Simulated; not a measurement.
```sh
dft run in.yaml --threads 2 --pin off --events-out ev --progress --plain --max-ram 4352MiB
```

```yaml
crystal:
  periodic: [false, false, false]
  atoms:
    - {symbol: F, position_ang: [-1.108775, 0.225318, 0.508470]}
    - {symbol: C, position_ang: [0.142383, 0.247089, 0.111791]}
    - {symbol: F, position_ang: [0.777445, -0.844368, 0.470436]}
    - {symbol: F, position_ang: [0.230969, 0.449301, -1.182223]}
basis:
  gaussian: {orbitals: def2-TZVPP}
magnetization: {spin_polarized: true, initial_magnetization: 1}
hamiltonian: {xc: {name: B3LYP}, dispersion: d4}
```

What structure does this define?

The molecule is CF3. This geometry has C3v symmetry. It is an open-shell species. Coordination: 1 C trigonal pyramidal.

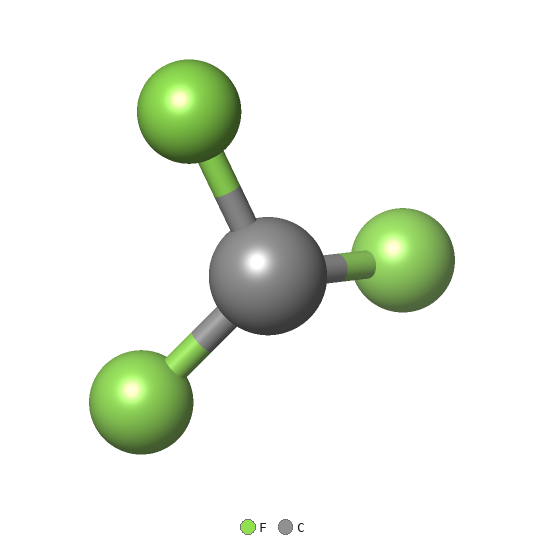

Run time: the B3LYP-D4/def2-TZVPP run behind this (4 atoms in its input) took 1.8 s on 2 threads of Arm Neoverse V1. The host was shared with other jobs. The program was a development build.
